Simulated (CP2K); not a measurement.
**C2H2FNO (SMILES N#COCF) at GFN1-xTB**

Aim: the vertical ionisation energy of C2H2FNO at GFN1-xTB, from 2 runs. 

The calculation is run with CP2K 2026.2.

1 further run of the same task is left out (set aside as unsound or not needed).

## (1) Starting point

C2H2FNO has 7 atoms, charge 0, and is taken as a singlet. SMILES: `N#COCF`. The coordinates come from a PBE0-D4/def2-TZVP relaxation. This is a higher conformer, about 8 kJ/mol above the lowest found by a separate search.

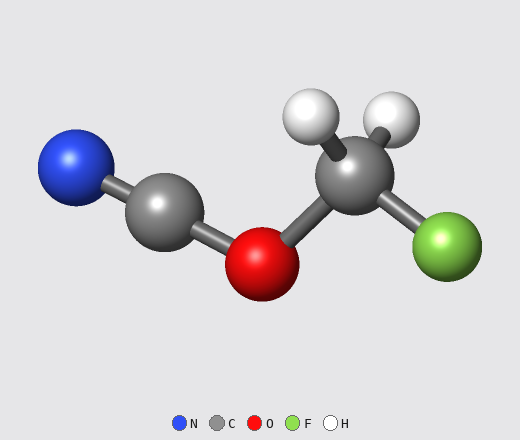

The structure, seen from a chosen angle (nitrogen blue, carbon grey, oxygen red, fluorine green, hydrogen white).

## (2) Energy and gradient at GFN1-xTB

Contents of molecule.xyz:

```xyz
7

N      1.845800    -0.989600     1.394100
C      1.086400    -0.857300     0.535600
O      0.249300    -0.730400    -0.430000
C     -0.589600     0.431400    -0.337100
F     -1.373100     0.390700    -1.418800
H     -1.195200     0.361300     0.569800
H      0.037700     1.326000    -0.359300
```

Contents of job.inp:

```
&GLOBAL
 PROJECT job
 RUN_TYPE ENERGY_FORCE
 PRINT_LEVEL MEDIUM
&END GLOBAL
&FORCE_EVAL
 METHOD Quickstep
 &DFT
  CHARGE 0
  MULTIPLICITY 1
  &QS
   METHOD XTB
   EPS_DEFAULT 1.0E-10
   &XTB
    GFN_TYPE TBLITE
    &TBLITE
     METHOD GFN1
    &END TBLITE
    CHECK_ATOMIC_CHARGES F
   &END XTB
  &END QS
  ! isolated system
  &POISSON
   PERIODIC NONE
   POISSON_SOLVER ANALYTIC
  &END POISSON
  ! self-consistent field
  &SCF
   SCF_GUESS ATOMIC
   EPS_SCF 1.0E-07
   MAX_SCF 150
   ADDED_MOS 4
   &DIAGONALIZATION
    ALGORITHM STANDARD
   &END DIAGONALIZATION
   &MIXING
    METHOD DIRECT_P_MIXING
    ALPHA 0.4
   &END MIXING
   &SMEAR ON
    METHOD FERMI_DIRAC
    ELECTRONIC_TEMPERATURE [K] 300
   &END SMEAR
  &END SCF
  ! extra output
  &PRINT
   &MOMENTS
    PERIODIC F
    REFERENCE COM
    MAX_MOMENT 1
   &END MOMENTS
   &MO ON
    ENERGIES T
    OCCUPATION_NUMBERS T
    NDIGITS 6
    &EACH
     QS_SCF 0
    &END EACH
    ADD_LAST NUMERIC
   &END MO
   &HIRSHFELD OFF
   &END HIRSHFELD
  &END PRINT
 &END DFT
 &SUBSYS
  ! box in angstrom
  &CELL
   ABC [angstrom] 15.2 14.3 14.8
   PERIODIC NONE
  &END CELL
  &TOPOLOGY
   COORD_FILE_NAME molecule.xyz
   COORD_FILE_FORMAT XYZ
   &CENTER_COORDINATES
   &END CENTER_COORDINATES
  &END TOPOLOGY
 &END SUBSYS
 ! extra output
 &PRINT
  &FORCES ON
  &END FORCES
 &END PRINT
&END FORCE_EVAL
```

The run is started by

```console
$ OMP_NUM_THREADS=1 cp2k.psmp -i job.inp -o job.out
```

The program printed:

```text
CP2K| version string:                                       CP2K version 2026.2
 CP2K| Input file name                                                   job.inp

 GLOBAL| Basis set file name                                           BASIS_SET
 GLOBAL| Potential file name                                           POTENTIAL
 GLOBAL| Coordinate file name                                       molecule.xyz
 GLOBAL| Method name                                                        CP2K
 GLOBAL| Project name                                                        job
 GLOBAL| Run type                                                   ENERGY_FORCE
 GLOBAL| FFT library                                                       FFTW3
 GLOBAL| Diagonalization library                                       ScaLAPACK
 GLOBAL| Global print level                                               MEDIUM
 GLOBAL| Total number of message passing processes                             1
 GLOBAL| Number of threads for this process                                    1
 GLOBAL| CPU model name                                                  UNKNOWN

 CELL| Volume [angstrom^3]:                                          3216.928000
 CELL| Vector a [angstrom]:      15.200     0.000     0.000   |a| =    15.200000
 CELL| Vector b [angstrom]:       0.000    14.300     0.000   |b| =    14.300000
 CELL| Vector c [angstrom]:       0.000     0.000    14.800   |c| =    14.800000
 CELL| Angle (b,c), alpha [degree]:                                    90.000000
 CELL| Angle (a,c), beta  [degree]:                                    90.000000
 CELL| Angle (a,b), gamma [degree]:                                    90.000000
 CELL| Numerically orthorhombic:                                             YES
 CELL| Periodicity                                                          NONE

 GENERATE|  Preliminary Number of Bonds generated:                             0
 GENERATE|  Achieved consistency in connectivity generation.

                  #####   #####        #     #   #     #       #
                 #     # #     #      #    ##### #     #   # #####  ####
                 #     # #           #       #   ###   #       #   #    #
                 #     #  #####     #        #   #  #  #   #   #   ######
                 #   # #       #   #         #   #   # #   #   #   #
                 #    #  #     #  #          #   #  #  # # #   #    #   #
                  #### #  #####  #           #   ###   ##  #   #     ###

                                   GFN1-xTB
                                 Version 0.0

 xTB| Parameter file                                             xTB1_parameters
 xTB| Basis expansion STO-NG                                                   6
 xTB| Basis expansion STO-NG for Hydrogen                                      4
 xTB| Repulsive pair potential accuracy                               0.1000E-09
 xTB| Repulsive enhancement factor                                      0.000000
 xTB| Halogen interaction potential                                            T
 xTB| Halogen interaction potential cutoff radius                         20.000
 xTB| Nonbonded interactions                                                   F
 xTB| vdW potential type:                                              DFTD3(BJ)
 xTB| D3 Dispersion: Parameter                                         dftd3.dat
 xTB| Huckel constants ks kp kd                        1.850     2.250     2.000
 xTB| Huckel constants ksp k2sh                                  2.080     2.850
 xTB| Mataga-Nishimoto exponent                                            2.000
 xTB| Repulsion potential exponent                                         1.500
 xTB| Coordination number scaling kcn(s) kcn(p) kc     0.006    -0.003    -0.005
 xTB| Electronegativity scaling                                           -0.007
 xTB| Halogen potential scaling kxr kx2                          1.300     0.440
 xTB| SCC mixer:                                                       AUTO
 xTB| tblite accuracy:                                                 1.000E+00
 xTB| tblite SCC mixer damping:                                            0.400
 xTB| tblite SCC mixer iterations:                                           250
 xTB| tblite SCC mixer memory:                                               250
 xTB| tblite SCC mixer solver:                                         GVD
 xTB| tblite SCC mixer omega0:                                         1.000E-02
 xTB| tblite SCC mixer min weight:                                     1.000E+00
 xTB| tblite SCC mixer max weight:                                     1.000E+05
 xTB| tblite SCC mixer weight factor:                                  1.000E-02

 ATOMIC KIND INFORMATION

  1. Atomic kind: N                                     Number of atoms:       1

     Orbital Basis Set                                                 N _STO-6G

       Number of orbital shell sets:                                           2
       Number of orbital shells:                                               2
       Number of primitive Cartesian functions:                               12
       Number of Cartesian basis functions:                                    4
       Number of spherical basis functions:                                    4
       Norm type:                                                              3

     AE Potential information for                                       Nitrogen
       Gaussian exponent of the core charge distribution:               3.555556
       Electronic configuration (s p d ...):                       2   3   0   0

[... 119 lines left out ...]
 POISSON| Solver                                                        ANALYTIC
 POISSON| Periodicity                                                       NONE

 Extrapolation method: initial_guess

 Number of electrons:                                                         28
 Number of occupied orbitals:                                                 14
 Number of molecular orbitals:                                                24

 Number of orbital functions:                                                 24
 Number of independent orbital functions:                                     24

 SCF WAVEFUNCTION OPTIMIZATION

  Step     Update method      Time    Convergence         Total energy    Change
  ------------------------------------------------------------------------------
     1 TBLite/Diag 0.40E+00    0.0     1.41835642       -16.8668486365 -1.69E+01
     2 TBLite/Diag 0.40E+00    0.0     1.50397233       -17.8025983690 -9.36E-01
     3 TBLite/Diag 0.40E+00    0.0     0.48901323       -18.2835730987 -4.81E-01
     4 TBLite/Diag 0.40E+00    0.0     0.06447917       -18.2930505458 -9.48E-03
     5 TBLite/Diag 0.40E+00    0.0     0.00976453       -18.2931715756 -1.21E-04
     6 TBLite/Diag 0.40E+00    0.0     0.00961433       -18.2931643271  7.25E-06
     7 TBLite/Diag 0.40E+00    0.0     0.00631039       -18.2932036619 -3.93E-05
     8 TBLite/Diag 0.40E+00    0.0     0.00119653       -18.2932053847 -1.72E-06
     9 TBLite/Diag 0.40E+00    0.0     0.00051139       -18.2932055952 -2.10E-07
    10 TBLite/Diag 0.40E+00    0.0     0.00011844       -18.2932056140 -1.88E-08
    11 TBLite/Diag 0.40E+00    0.0     0.00000655       -18.2932056140  2.99E-11
    12 TBLite/Diag 0.40E+00    0.0     0.00000567       -18.2932056140 -5.21E-11
    13 TBLite/Diag 0.40E+00    0.0     0.00000054       -18.2932056140 -4.09E-13
    14 TBLite/Diag 0.40E+00    0.0     2.3275E-09       -18.2932056140  3.55E-15

  *** SCF run converged in    14 steps ***

  Core Hamiltonian energy:                                    -18.52243109237279
  Repulsive potential energy:                                   0.16287648370076
  Electrostatic energy:                                         0.06793095366841
  Self-consistent dispersion energy:                            0.00000000000000
  Non-self consistent dispersion energy:                       -0.00158195901110
  Correction for halogen bonding:                               0.00000000000000
  Electronic entropic energy:                                  -0.00000000000000
  Fermi energy:                                                -0.27882311079393

  Total energy:                                               -18.29320561401471
  Total energy (extrapolated to T->0):                        -18.29320561401471

 MULLIKEN POPULATION ANALYSIS

  # Atom   Element   Kind        Atomic population                    Net charge
       1     N          1                 5.356145                     -0.356145
       2     C          2                 3.562489                      0.437511
       4     C          2                 3.579605                      0.420395
       3     O          3                 6.370790                     -0.370790
       5     F          4                 7.241664                     -0.241664
       6     H          5                 0.944631                      0.055369
       7     H          5                 0.944677                      0.055323
 # Total charge                          28.000000                      0.000000

 TB_DIPOLE| Dipole type                                             non-periodic
 TB_DIPOLE| Ref. Point [Bohr]      14.13073509      12.65128855      13.71238523
 TB_DIPOLE| Moment [a.u.]          -0.48117337       0.80973092       0.20805540
 TB_DIPOLE| Moment [Debye]         -1.22302059       2.05813050       0.52882404
 TB_DIPOLE| Derivative [a.u.]       0.00000000       0.00000000       0.00000000

 MO| EIGENVALUES AND OCCUPATION NUMBERS
 MO|
 MO|  Index      Eigenvalue [a.u.]        Eigenvalue [eV]             Occupation
 MO|      1              -0.899890             -24.487243               2.000000
 MO|      2              -0.870356             -23.683594               2.000000
 MO|      3              -0.772151             -21.011303               2.000000
[... 20 lines of this table left out ...]
 MO|     24               1.371393              37.317505               0.000000
 MO| Sum:                                                              28.000000
 MO| E(Fermi):           -0.278823 a.u.         -7.587163 eV
 MO| Band gap:            0.237028 a.u.          6.449867 eV

 ENERGY| Total FORCE_EVAL ( QS ) energy [hartree]            -18.293205614014713

 FORCES| Atomic forces [hartree/bohr]
 FORCES|   Atom     x               y               z               |f|
 FORCES|      1 -1.29354919E-02  3.01451143E-03 -1.38427749E-02   1.91842813E-02
 FORCES|      2  1.99584587E-02 -9.56026264E-03  1.63081866E-02   2.74899190E-02
 FORCES|      3 -3.52648115E-03  8.09649824E-03  3.72709534E-03   9.58543649E-03
[... 4 lines of this table left out ...]
 FORCES| Sum     1.22948526E-16  1.06685494E-16 -9.19403442E-17
 FORCES| Total atomic force                                       1.86952298E-16

 MEMORY| Estimated peak process memory [MiB]                                 143

 -------------------------------------------------------------------------------
 ----                             MULTIGRID INFO                            ----
 -------------------------------------------------------------------------------
 total grid count     :          3540              cutoff [a.u.]            1.00

 -------------------------------------------------------------------------------
 -                                                                             -
 -                                T I M I N G                                  -
 -                                                                             -
 -------------------------------------------------------------------------------
 SUBROUTINE                       CALLS  ASD         SELF TIME        TOTAL TIME
                                MAXIMUM       AVERAGE  MAXIMUM  AVERAGE  MAXIMUM
 CP2K                                 1  1.0    0.004    0.004    0.047    0.047
 qs_forces                            1  2.0    0.000    0.000    0.032    0.032
 qs_energies                          1  3.0    0.000    0.000    0.029    0.029
 scf_env_do_scf                       1  4.0    0.000    0.000    0.025    0.025
 scf_env_do_scf_inner_loop           14  5.0    0.001    0.001    0.024    0.024
 qs_scf_new_mos                      14  6.0    0.000    0.000    0.020    0.020
 cp_dbcsr_plus_fm_fm_t               16  7.9    0.000    0.000    0.013    0.013
 calculate_dm_sparse                 15  7.0    0.000    0.000    0.012    0.012
 dbcsr_multiply_generic              16  8.9    0.001    0.001    0.010    0.010
 qs_init_subsys                       1  2.0    0.002    0.002    0.008    0.008
 make_m2s                            32  9.9    0.000    0.000    0.005    0.005
 copy_dbcsr_to_fm                    29  7.4    0.000    0.000    0.004    0.004
 dbcsr_complete_redistribute         61  9.2    0.002    0.002    0.004    0.004
 qs_diis_b_step                      13  7.0    0.000    0.000    0.003    0.003
 eigensolver                         15  7.0    0.001    0.001    0.003    0.003
 -------------------------------------------------------------------------------

 -------------------------------------------------------------------------------
```

Wall time 0.42 s (1 thread of Arm Neoverse N1, shared host); peak memory 0.14 GiB.

(Part 1 of 2 ends here.)
